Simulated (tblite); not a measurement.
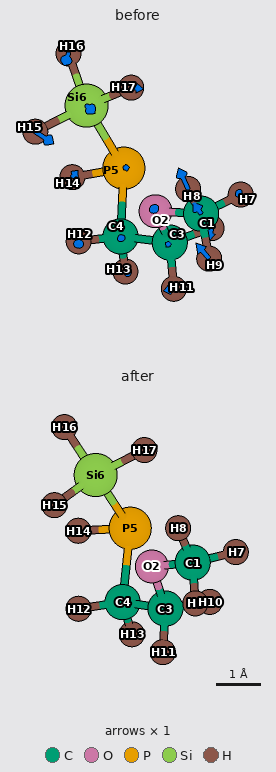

The structure of C₃H₁₁OPSi before (top) and after (bottom) a relaxation, at one scale. The blue arrows give the displacements, at their true length.

The picture is a ball-and-stick view, seen from a free direction.

Theory: tblite, GFN2-xTB geometry optimisation, gas phase. 

Describe what moved and what it gained.

The largest move after the best rigid fit is that of H15, 0.74 Å. Largest moves by element: H 0.74 Å, Si 0.42 Å, C 0.38 Å, O 0.31 Å, P 0.17 Å. Near-neighbour distances that change, for instance: O2–Si6 3.389 → 2.734 Å, O2–C3 1.439 → 1.407 Å, P5–H14 1.423 → 1.391 Å, Si6–H17 1.488 → 1.460 Å. Among the angles between lasting bonds that change: P5–Si6–H15 109.5° → 114.6°, C3–C4–P5 113.4° → 109.0°, P5–C4–H13 105.2° → 108.8°. Over 72 geometry steps the energy falls by 4.33 kcal/mol.

Time and hardware: the GFN2-xTB geometry optimisation behind this (17 atoms in its input) took 0.52 s of wall time on one thread of Arm Neoverse V1, with a peak memory of 0.18 GiB. The host was shared with other jobs, which can slow a run.
